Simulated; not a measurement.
# States layer by layer in Br/Fe(100)

The density of states of Br/Fe(100), projected onto the atoms of each layer (PBE, 5 × 5 k-points in the plane). Symbols along the top name the layers, the dashed line is the Fermi level. The brightest or darkest 1 % of values share one colour.

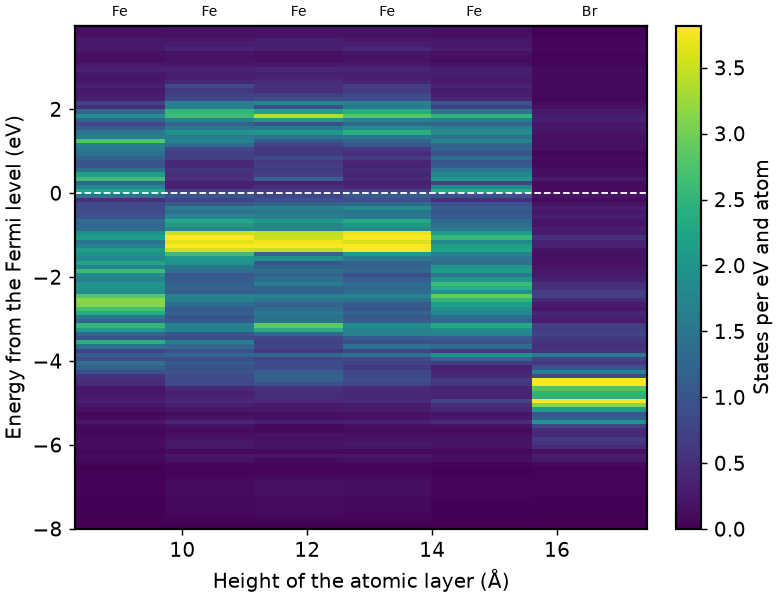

The filled Br states in this window gather around −4.8 eV: 62 % of them lie within 0.75 eV of it. Within 1 eV of the Fermi level the Fe layers at 9.0 and 14.7 Å have the most states, 1.36 per eV and atom, and the Br layer at 16.5 Å (one atom a cell, where full layers have four) the fewest, 0.17. There is one Br atom to 32.9 Å² of surface. Br sits on the upper face alone, in hollows; whether it would rather sit elsewhere isn't told here. The lower face is bare.

Values given without a source come from calculations.

Cost of the run (relaxation of atoms and DOS, PBE, spin-polarised, Fe20Br, 21 atoms, k-mesh 5×5×1, cutoff 420 eV): 5.1 min of wall time on 4 threads of Intel Xeon 6975P-C (Granite Rapids), shared host.
